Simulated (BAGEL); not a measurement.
# HF/6-311+G(d,p) (density fitting with qzvpp-jkfit) run of BN2H3O (SMILES NBN=O)

What is the energy change on altering one bond length of BN2H3O at HF/6-311+G** (density fitting with qzvpp-jkfit)? 

Program for the calculation: BAGEL 1.2.2.

1 further run of the same task is left out (set aside as unsound or not needed).

### 1 The molecule

The species is BN2H3O (7 atoms), meant as a singlet with charge 0. As SMILES, `NBN=O`. The coordinates come from a GFN2-xTB relaxation. This is one conformer, not always the lowest.

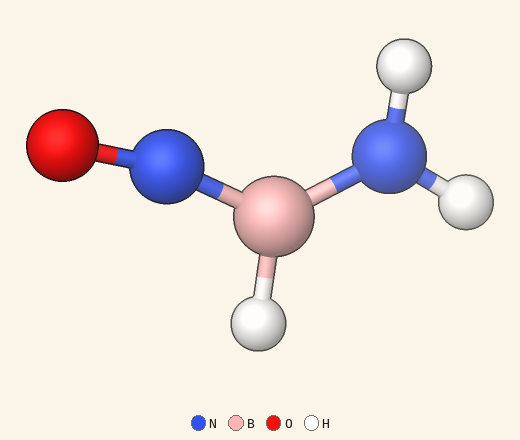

Viewed from a chosen angle; nitrogen blue, boron pink, oxygen red, hydrogen white.

### 2 A single-point energy at HF/6-311+G(d,p) (density fitting with qzvpp-jkfit)

The input, calc.json:

```json
{ "bagel": [

{
  "title": "molecule",
  "basis": "6-311+gss.json",
  "df_basis": "qzvpp-jkfit",
  "angstrom": "true",
  "geometry": [
    { "atom": "N", "xyz": [      -0.784880,       0.812420,      -0.165400 ] },
    { "atom": "B", "xyz": [       0.263760,      -0.125890,      -0.272270 ] },
    { "atom": "N", "xyz": [       0.680290,      -1.001610,       0.632390 ] },
    { "atom": "O", "xyz": [       1.269260,      -1.825240,       1.286200 ] },
    { "atom": "H", "xyz": [      -1.026970,       1.440160,      -0.906780 ] },
    { "atom": "H", "xyz": [      -1.286590,       0.975180,       0.686960 ] },
    { "atom": "H", "xyz": [       0.885130,      -0.275010,      -1.261110 ] }
  ]
},

{
  "title": "hf",
  "charge": 0
},

{
  "title": "print",
  "file": "orbitals.molden",
  "orbitals": "true"
}

]}
```

The basis set 6-311+G** is read from a file made from the Basis Set Exchange's data (not shown).

Command:

```console
$ BAGEL_NUM_THREADS=1 BAGEL calc.json > calc.out
```

The log of the run:

```text
* using 1 threads per process

  ===============================================================
  ===============================================================

  *** Geometry ***

  { "atom" : "N", "xyz" : [     -1.483208,      1.535251,     -0.312561 ] },
  { "atom" : "B", "xyz" : [      0.498434,     -0.237898,     -0.514516 ] },
  { "atom" : "N", "xyz" : [      1.285562,     -1.892769,      1.195044 ] },
  { "atom" : "O", "xyz" : [      2.398554,     -3.449204,      2.430566 ] },
  { "atom" : "H", "xyz" : [     -1.940692,      2.721508,     -1.713566 ] },
  { "atom" : "H", "xyz" : [     -2.431303,      1.842823,      1.298166 ] },
  { "atom" : "H", "xyz" : [      1.672653,     -0.519694,     -2.383153 ] },

  Number of auxiliary basis functions:      360

  Since a DF basis is specified, we compute 2- and 3-index integrals:
    o Being stored without compression. Storage requirement is 0.032 GB

  Number of basis functions:      106
  Number of electrons      :       30

    * METHOD: MOLECULE                             0.13

  *** RHF ***

  === Nuclear Repulsion ===
   100.8775602462

      * DIIS with orbital gradients will be used.

  === RHF iteration (6-311+gss.json) ===
      0       -209.83161843          0.03052456           0.03
      1       -210.05371721          0.01977640           0.03
      2       -210.16944284          0.00360465           0.03
      3       -210.17444043          0.00214553           0.03
      4       -210.17631249          0.00038615           0.03
      5       -210.17650527          0.00016445           0.03
      6       -210.17654049          0.00007300           0.03
      7       -210.17654721          0.00003093           0.03
      8       -210.17654877          0.00001873           0.03
      9       -210.17654983          0.00001471           0.03
     10       -210.17655068          0.00001280           0.03
     11       -210.17655194          0.00001056           0.03
     12       -210.17655325          0.00000666           0.03
     13       -210.17655383          0.00000291           0.03
     14       -210.17655391          0.00000120           0.03
     15       -210.17655391          0.00000060           0.03
     16       -210.17655391          0.00000032           0.03
     17       -210.17655391          0.00000016           0.03
     18       -210.17655391          0.00000012           0.03
     19       -210.17655391          0.00000009           0.03
     20       -210.17655391          0.00000008           0.03
     21       -210.17655391          0.00000007           0.03
     22       -210.17655391          0.00000004           0.03
     23       -210.17655391          0.00000002           0.03
     24       -210.17655391          0.00000001           0.03
     25       -210.17655391          0.00000001           0.03
    * SCF iteration converged.

    * Permanent dipole moment:
           (    0.596151,    -0.826670,     0.286019) a.u.

    * METHOD: HF                                   0.98

    * METHOD: PRINT                                0.02

  ===============================================================
```

Wall time 1.3 s (1 thread of Arm Neoverse V2, shared host); peak memory 0.11 GiB.

### 3 The distorted shape

The input, job.json:

```json
{ "bagel" : [

{
  "title" : "molecule",
  "basis" : "6-311+gss.json",
  "df_basis" : "qzvpp-jkfit",
  "angstrom" : true,
  "geometry" : [
    { "atom" : "N", "xyz" : [   -0.961583,    1.059526,   -0.361557 ] },
    { "atom" : "B", "xyz" : [    0.087057,    0.121216,   -0.468427 ] },
    { "atom" : "N", "xyz" : [    0.503587,   -0.754504,    0.436233 ] },
    { "atom" : "O", "xyz" : [    1.269260,   -1.825240,    1.286200 ] },
    { "atom" : "H", "xyz" : [   -1.203673,    1.687266,   -1.102937 ] },
    { "atom" : "H", "xyz" : [   -1.463293,    1.222286,    0.490803 ] },
    { "atom" : "H", "xyz" : [    0.708427,   -0.027904,   -1.457267 ] }
  ]
},
{ "title" : "hf" },
{ "title" : "print", "file" : "orbitals.molden", "orbitals" : true }

]}
```

The basis set 6-311+G** is read from a file made from the Basis Set Exchange's data (not shown).

Command:

```console
$ BAGEL_NUM_THREADS=1 BAGEL job.json > job.out
```

The log of the run:

```text
* using 1 threads per process

  ===============================================================
  ===============================================================

  *** Geometry ***

  { "atom" : "N", "xyz" : [     -1.817129,      2.002214,     -0.683244 ] },
  { "atom" : "B", "xyz" : [      0.164514,      0.229065,     -0.885199 ] },
  { "atom" : "N", "xyz" : [      0.951642,     -1.425806,      0.824361 ] },
  { "atom" : "O", "xyz" : [      2.398554,     -3.449204,      2.430566 ] },
  { "atom" : "H", "xyz" : [     -2.274612,      3.188471,     -2.084249 ] },
  { "atom" : "H", "xyz" : [     -2.765223,      2.309786,      0.927483 ] },
  { "atom" : "H", "xyz" : [      1.338733,     -0.052731,     -2.753836 ] },

  Number of auxiliary basis functions:      360

  Since a DF basis is specified, we compute 2- and 3-index integrals:
    o Being stored without compression. Storage requirement is 0.032 GB

  Number of basis functions:      106
  Number of electrons      :       30

    * METHOD: MOLECULE                             0.13

  *** RHF ***

  === Nuclear Repulsion ===
    93.1344918857

      * DIIS with orbital gradients will be used.

  === RHF iteration (6-311+gss.json) ===
      0       -209.64889486          0.03215028           0.03
      1       -209.75603435          0.02869918           0.03
      2       -210.01116042          0.00959558           0.03
      3       -210.04175776          0.00272295           0.03
      4       -210.04838824          0.00111544           0.03
      5       -210.05052053          0.00068277           0.03
      6       -210.05169267          0.00038537           0.03
      7       -210.05217178          0.00013961           0.03
      8       -210.05222199          0.00005002           0.03
      9       -210.05222573          0.00002499           0.03
     10       -210.05222647          0.00001548           0.03
     11       -210.05222696          0.00001246           0.03
     12       -210.05222733          0.00001013           0.03
     13       -210.05222778          0.00000713           0.03
     14       -210.05222809          0.00000514           0.03
     15       -210.05222821          0.00000409           0.04
     16       -210.05222831          0.00000311           0.03
     17       -210.05222838          0.00000198           0.03
     18       -210.05222840          0.00000150           0.03
     19       -210.05222841          0.00000111           0.03
     20       -210.05222841          0.00000079           0.03
     21       -210.05222842          0.00000054           0.03
     22       -210.05222842          0.00000038           0.03
     23       -210.05222842          0.00000031           0.03
     24       -210.05222842          0.00000028           0.03
     25       -210.05222842          0.00000022           0.03
     26       -210.05222842          0.00000017           0.03
     27       -210.05222842          0.00000013           0.03
     28       -210.05222842          0.00000010           0.03
     29       -210.05222842          0.00000007           0.03
     30       -210.05222842          0.00000004           0.03
     31       -210.05222842          0.00000002           0.03
     32       -210.05222842          0.00000001           0.03
     33       -210.05222842          0.00000001           0.03
     34       -210.05222842          0.00000001           0.03
    * SCF iteration converged.

    * Permanent dipole moment:
           (    0.922814,    -1.361085,     0.780708) a.u.

    * METHOD: HF                                   1.30

    * METHOD: PRINT                                0.02

  ===============================================================
```

Run time: 1.6 s. Hardware: 1 thread of Arm Neoverse V2, shared host; peak memory 0.11 GiB.

### 4 Outcome

Level: HF/6-311+G** (density fitting with qzvpp-jkfit).

| quantity | value |
| --- | --- |
| first shape: total energy | -210.17655 Eh |
| first shape: dipole moment | 2.69 D |
| first shape: HOMO energy | -9.89 eV |
| first shape: LUMO energy | 1.03 eV |
| first shape: HOMO–LUMO gap | 10.92 eV |
| distorted shape: total energy | -210.05223 Eh |
| distorted shape: dipole moment | 4.63 D |
| distorted shape: HOMO energy | -11.48 eV |
| distorted shape: LUMO energy | -0.42 eV |
| distorted shape: HOMO–LUMO gap | 11.06 eV |
| energy change with the N3–O4 bond stretched from 1.205 to 1.567 Å | 3.383 eV |

**Reading.** With the N3–O4 bond stretched from 1.205 to 1.567 Å the energy rises by 3.38 eV (78 kcal/mol). The first shape isn't relaxed at this level, so the change isn't measured from a minimum.
